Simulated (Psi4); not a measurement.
**C3HO (SMILES C#C[C]=O): levels of theory compared**

Wanted: a comparison of 3 runs (U-tau-HCTHh/6-311+G*, UMP2/cc-pwCVDZ) of C3HO. 

The calculation is run with Psi4 1.11.

8 further runs of the same task are left out: 5 that didn't finish, 3 set aside as unsound or not needed.

## (1) The molecule

C3HO: 5 atoms, total charge 0, spin state doublet. As SMILES, `C#C[C]=O`. The coordinates come from a GFN2-xTB relaxation.

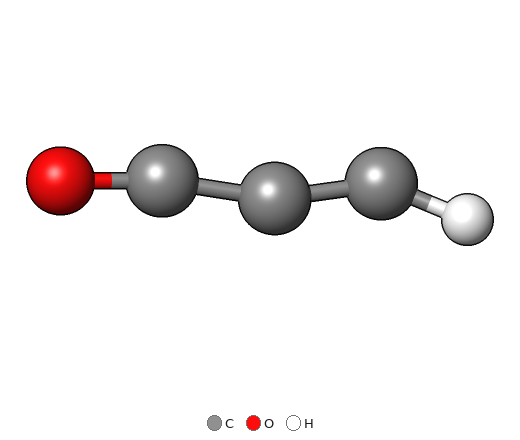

The structure, seen from a chosen angle (carbon grey, oxygen red, hydrogen white).

## (2) A single-point energy at U-tau-HCTHh/6-311+G(d) (sfX2C, Cholesky decomposition) (run 1)

File job.json:

```json
{
 "schema_name": "qcschema_input",
 "schema_version": 1,
 "molecule": {
  "schema_name": "qcschema_molecule",
  "schema_version": 2,
  "symbols": ["C", "C", "C", "O", "H"],
  "geometry": [-0.28986509, 2.43648058, -0.22595455, 0.1041617, 0.10775218, -0.08224088, -0.17899486, -2.28613397, 0.3864301, -0.07048678, -4.47763046, 0.6810384, 0.43518503, 4.21953167, -0.75929196],
  "molecular_charge": 0,
  "molecular_multiplicity": 2,
  "fix_symmetry": "c1",
  "fix_com": true,
  "fix_orientation": true
 },
 "driver": "energy",
 "model": {
  "method": "t-hcthh",
  "basis": "6-311+G*"
 },
 "keywords": {
  "reference": "uks",
  "scf_type": "cd",
  "relativistic": "x2c"
 }
}
```

Run with:

```
$ psi4 --qcschema job.json -n 1 --memory 1600MB
```

stdout:

```text
[...]
  Running in c1 symmetry.
[...]
  Nuclear repulsion =   82.561332597217501
[...]
  Multiplicity = 2
[...]
  Nalpha       = 14
  Nbeta        = 13
[...]
    Number of basis functions: 91
[...]
    WARNING: The X2C and Dirac Hamiltonians have substatially different eigenvalues!
             This is probably caused by the recontraction of the basis set.
[...]
   @UKS iter   1:  -189.86057001348200   -4.25869e-01   7.71659e-03 DIIS/ADIIS
[...]
   @UKS iter  12:  -190.10314542528911   -2.41968e-08   2.99703e-07 DIIS
[...]
   @S^2 Observed:                7.631764877E-01
[...]
  @UKS Final Energy:  -190.10314542528911
   => Energetics <=
    Nuclear Repulsion Energy =             82.5613325972175005
    One-Electron Energy =                -419.9833337830127675
    Two-Electron Energy =                 168.8239477299834164
    DFT Exchange-Correlation Energy =     -21.5050919694772915
    Empirical Dispersion Energy =           0.0000000000000000
    VV10 Nonlocal Energy =                  0.0000000000000000
    Total Energy =                       -190.1031454252891137
[...]
 Multipole Moments:
 ------------------------------------------------------------------------------------
     Multipole            Electronic (a.u.)      Nuclear  (a.u.)        Total (a.u.)
 ------------------------------------------------------------------------------------
 L = 1.  Multiply by 2.5417464519 to convert [e a0] to [Debye]
 Dipole X            :          2.4942008           -2.3168987            0.1773021
 Dipole Y            :         30.7733229          -30.0529193            0.7204036
 Dipole Z            :         -5.3345764            5.1584233           -0.1761532
 Magnitude           :                                                    0.7625270
[...]
```

The result, in JSON:

```text
{
 "driver": "energy",
 "model": {
  "method": "t-hcthh",
  "basis": "6-311+G*"
 },
 "success": true,
 "return_result": -190.1031454252891,
 "properties": {
  "calcinfo_nbasis": 91,
  "calcinfo_nmo": 91,
  "calcinfo_nalpha": 14,
  "calcinfo_nbeta": 13,
  "calcinfo_natom": 5,
  "nuclear_repulsion_energy": 82.5613325972175,
  "return_energy": -190.1031454252891,
  "scf_one_electron_energy": -419.98333378301277,
  "scf_two_electron_energy": 168.82394772998342,
  "scf_xc_energy": -21.50509196947729,
  "scf_dipole_moment": [0.1773021039322118, 0.7204036381089622, -0.17615318242394906],
  "scf_total_energy": -190.1031454252891,
  "scf_iterations": 12
 }
}
```

It took 15 s on 1 thread of Intel Xeon Platinum 8259CL at 2.50GHz (Skylake/Cascade Lake), shared host; peak memory 0.85 GiB.

## (3) A single-point energy at UMP2/cc-pwCVDZ (DKH2, density fitting, density fitting for correlation) (run 2)

Edit job.json of step 2 so:

```diff
@@ -9,6 +9,3 @@
   "molecular_charge": 0,
-  "molecular_multiplicity": 2,
-  "fix_symmetry": "c1",
-  "fix_com": true,
-  "fix_orientation": true
+  "molecular_multiplicity": 2
  },
@@ -16,9 +13,10 @@
  "model": {
-  "method": "t-hcthh",
-  "basis": "6-311+G*"
+  "method": "mp2",
+  "basis": "cc-pwCVDZ"
  },
  "keywords": {
-  "reference": "uks",
-  "scf_type": "cd",
-  "relativistic": "x2c"
+  "reference": "uhf",
+  "mp2_type": "df",
+  "relativistic": "dkh",
+  "dkh_order": 2
  }
```

Run with:

```
$ psi4 --qcschema job.json -n 1 --memory 1600MB
```

stdout:

```text
[...]
  Running in c1 symmetry.
[...]
  Nuclear repulsion =   82.561332597217501
[...]
  Multiplicity = 2
[...]
  Nalpha       = 14
  Nbeta        = 13
[...]
    Number of basis functions: 77
[...]
   @DF-UHF iter   1:  -188.95305154427012   -9.73211e-01   4.73560e-03 DIIS/ADIIS
[...]
   @DF-UHF iter  25:  -189.02831558908079   -5.62750e-12   8.99578e-09 DIIS
[...]
   @S^2 Observed:                1.104356527E+00
[...]
  @DF-UHF Final Energy:  -189.02831558908079
   => Energetics <=
    Nuclear Repulsion Energy =             82.5613325972175005
    One-Electron Energy =                -419.4353074167506747
    Two-Electron Energy =                 147.8456592304523554
    Total Energy =                       -189.0283155890807905
  UHF NO Occupations:
  HONO-2 :   12  A 1.9406281
  HONO-1 :   13  A 1.8892984
[...]
 Multipole Moments:
 ------------------------------------------------------------------------------------
     Multipole            Electronic (a.u.)      Nuclear  (a.u.)        Total (a.u.)
 ------------------------------------------------------------------------------------
 L = 1.  Multiply by 2.5417464519 to convert [e a0] to [Debye]
 Dipole X            :         -0.1809077            0.2633623            0.0824546
 Dipole Y            :         -1.7169908            2.6864961            0.9695053
 Dipole Z            :          0.3051866           -0.4790553           -0.1738687
 Magnitude           :                                                    0.9884178
[...]
```

The result, in JSON:

```text
{
 "driver": "energy",
 "model": {
  "method": "mp2",
  "basis": "cc-pwCVDZ"
 },
 "success": true,
 "return_result": -189.6668711124234,
 "properties": {
  "calcinfo_nbasis": 77,
  "calcinfo_nmo": 77,
  "calcinfo_nalpha": 14,
  "calcinfo_nbeta": 13,
  "calcinfo_natom": 5,
  "nuclear_repulsion_energy": 82.5613325972175,
  "return_energy": -189.6668711124234,
  "scf_one_electron_energy": -419.4353074167507,
  "scf_two_electron_energy": 147.84565923045236,
  "scf_dipole_moment": [0.08245464486470833, 0.9695053246497671, -0.1738686989167597],
  "scf_total_energy": -189.0283155890808,
  "scf_iterations": 25,
  "mp2_same_spin_correlation_energy": -0.15814029440811445,
  "mp2_opposite_spin_correlation_energy": -0.4804152289344795,
  "mp2_singles_energy": -7.679777661509628e-25,
  "mp2_doubles_energy": -0.6385555233425939,
  "mp2_correlation_energy": -0.6385555233425939,
  "mp2_total_energy": -189.6668711124234
 }
}
```

Wall time 2.7 s (1 thread of Intel Xeon Platinum 8259CL at 2.50GHz (Skylake/Cascade Lake), shared host); peak memory 0.21 GiB.

## (4) The energy at UMP2/cc-pwCVDZ (density fitting for correlation) (run 3)

File calc.dat:

```
memory 1600 mb

molecule molecule1 {
  0 2
  C     -0.153390     1.289330    -0.119570
  C      0.055120     0.057020    -0.043520
  C     -0.094720    -1.209770     0.204490
  O     -0.037300    -2.369460     0.360390
  H      0.230290     2.232880    -0.401800
  no_reorient
  no_com
}

set globals {
  reference uhf
  scf_type pk
  mp2_type df
  diis_max_vecs 3
}

result = energy('mp2/cc-pwCVDZ')
```

Run with:

```
$ psi4 -i calc.dat -o calc.out -n 1
```

calc.out:

```text
[...]
  Running in c1 symmetry.
[...]
  Nuclear repulsion =   82.561332491371971
[...]
  Multiplicity = 2
[...]
  Nalpha       = 14
  Nbeta        = 13
[...]
    Number of basis functions: 77
[...]
   @UHF iter   1:  -188.86327302744834   -9.71484e-01   4.70873e-03 ADIIS/DIIS
[...]
   @UHF iter  61:  -188.93807279015283   -4.74643e-12   9.68050e-09 DIIS
[...]
   @S^2 Observed:                1.103395505E+00
[...]
  @UHF Final Energy:  -188.93807279015283
   => Energetics <=
    Nuclear Repulsion Energy =             82.5613324913719708
    One-Electron Energy =                -419.3071737329434541
    Two-Electron Energy =                 147.8077684514186672
    Total Energy =                       -188.9380727901528303
  UHF NO Occupations:
  HONO-2 :   12  A 1.9406978
  HONO-1 :   13  A 1.8896717
[...]
 Multipole Moments:
 ------------------------------------------------------------------------------------
     Multipole            Electronic (a.u.)      Nuclear  (a.u.)        Total (a.u.)
 ------------------------------------------------------------------------------------
 L = 1.  Multiply by 2.5417464519 to convert [e a0] to [Debye]
 Dipole X            :          2.3990920           -2.3168987            0.0821933
 Dipole Y            :         31.0236026          -30.0529193            0.9706833
 Dipole Z            :         -5.3323737            5.1584232           -0.1739505
 Magnitude           :                                                    0.9895659
[...]
```

Run time: 5.4 s. Hardware: 1 thread of Intel Xeon Platinum 8259CL at 2.50GHz (Skylake/Cascade Lake), shared host; peak memory 0.28 GiB.

## (5) All runs side by side

| run | level | integrals | integral approximation | energy (Eh) | HOMO energy (eV) | LUMO energy (eV) | ⟨S²⟩ | wall time |
| --- | --- | --- | --- | --- | --- | --- | --- | --- |
| 1 | U-tau-HCTHh/6-311+G* (sfX2C, Cholesky decomposition) | cd | Cholesky | -190.103145 | -5.26 | -3.32 | 0.763 | 15 s |
| 2 | UMP2/cc-pwCVDZ (DKH2, density fitting, density fitting for correlation) | df | program's default | -189.666871 | -8.85 | 1.34 | 1.104 | 2.7 s |
| 3 | UMP2/cc-pwCVDZ (density fitting for correlation) | pk | none | -189.576517 | -8.85 | 1.33 | 1.103 | 5.4 s |

## (6) Summary of results

| quantity | value |
| --- | --- |
| run 3: total energy | -189.57652 Eh |
| run 3: HOMO energy (Hartree–Fock orbitals) (highest over α and β) | -8.85 eV |
| run 3: LUMO energy (Hartree–Fock orbitals) (lowest over α and β) | 1.33 eV |
| run 3: correlation energy | -638.4 mEh |
| run 3: ⟨S²⟩ of the reference determinant | 1.103 |

**Reading.** Spin contamination of the reference: run 2 ⟨S²⟩ = 1.10, run 3 ⟨S²⟩ = 1.10. All runs together took 23 s, the longest 15 s.
